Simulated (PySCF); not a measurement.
# Run report: C$_{2}$H$_{8}$Si$_{2}$, excited-state calculation

- system: C$_{2}$H$_{8}$Si$_{2}$, SMILES C1[SiH2]C[SiH2]1
- method: TDA (PBE)/def2-SVP, RKS (PySCF 2.14.0)

The geometry comes from this level: PBE0-D4/def2-TZVP.

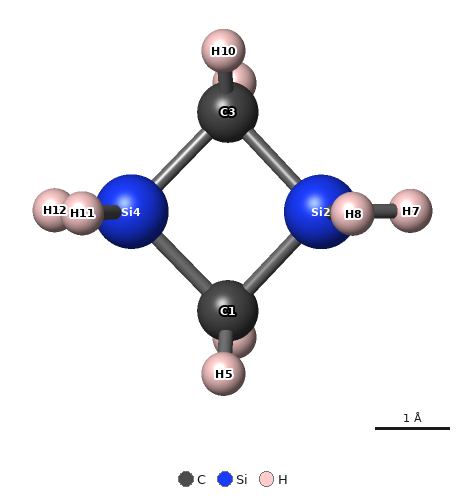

Figure 1. The structure as given in the input (ball-and-stick view, seen on its broad side; atoms are numbered from 1 in the order of the input).

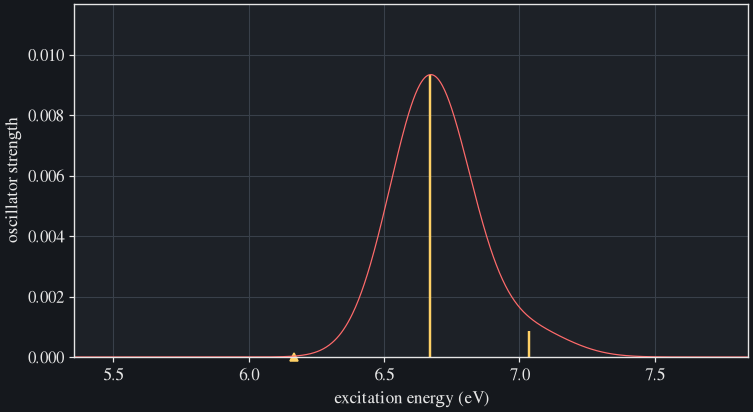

Figure 2. Computed excitations as sticks (degenerate states added up, dark ones marked on the axis), with a Gaussian envelope of 0.35 eV full width at half maximum, scaled to the tallest. Of the 3 states the lowest lies at 6.17 eV (f = 0.000); the strongest line is at 6.67 eV, or 186 nm (f = 0.009).

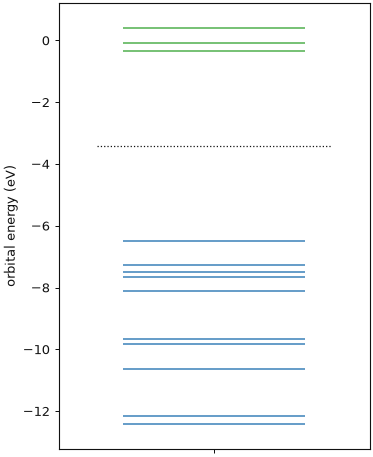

Figure 3. Orbital energies near the frontier; the dotted line parts filled from empty levels, and levels within 0.02 eV of each other stand side by side. Highest filled −6.50 eV, lowest empty −0.35 eV, 6.15 eV apart.

The input that produced these results follows, with the program's output.

### Input (run.py)
```python
from pyscf import gto, dft, tdscf

system = gto.M(
    atom='''
C     -0.790661     0.475833    -2.389937
Si     2.351386     0.347521    -0.685215
C      0.719797    -0.006236     2.478376
Si    -2.249908    -0.760426     0.632680
H     -1.019318    -0.624366    -4.113367
H     -1.367784     2.424330    -2.766748
H      4.016613     2.597995    -0.978878
H      3.820270    -1.951898    -1.368729
H      0.562760     1.808090     3.455364
H      1.436759    -1.408224     3.802696
H     -2.730276    -3.529064     0.507580
H     -4.604507     0.522131     1.490238
''',
    basis='def2-svp',
    charge=0,
    max_memory=1860,
    verbose=3,
    unit='bohr',
)

myscf = dft.RKS(system, xc='pbe')
myscf.conv_tol = 1e-10
myscf.grids.level = 4
myscf.kernel()
if not myscf.converged:
    myscf = myscf.newton().run(myscf.mo_coeff, myscf.mo_occ)

e_final = myscf.e_tot
print('E = %.10f Eh' % e_final)

td = tdscf.TDA(myscf)
td.nstates = 3
td.kernel()
td.analyze()
roots = td.e * 27.211386
osc = td.oscillator_strength()
print('state   eV      nm      f')
for i, (w, f) in enumerate(zip(roots, osc), 1):
    print('%3d %9.4f %8.1f %9.5f' % (i, w, 1239.842 / w, f))
```

Command:
```bash
OMP_NUM_THREADS=1 python run.py
```

### Output
```
converged SCF energy = -659.339695985256
E = -659.3396959853 Eh
Excitation energies (eV)
[6.16708551 6.67062927 7.03394733]

** Singlet excitation energies and oscillator strengths **
state   eV      nm      f
  1    6.1671    201.0   0.00000
  2    6.6706    185.9   0.00934
  3    7.0339    176.3   0.00087
```

### Results in brief

```json
{"quantity": "outcome", "value": "converged"}
{"quantity": "total energy", "value": "−659.339696 hartree"}
{"quantity": "basis functions", "value": "104"}
{"quantity": "HOMO", "value": "−6.50 eV"}
{"quantity": "LUMO", "value": "−0.35 eV"}
{"quantity": "dipole moment", "value": "0.41 D"}
{"quantity": "lowest excitation", "value": "6.17 eV"}
{"quantity": "hardware", "value": "1 thread of Arm Neoverse V2, 24 GiB of memory available, shared host"}
{"quantity": "wall time", "value": "80 s"}
{"quantity": "peak memory", "value": "0.77 GiB"}
```
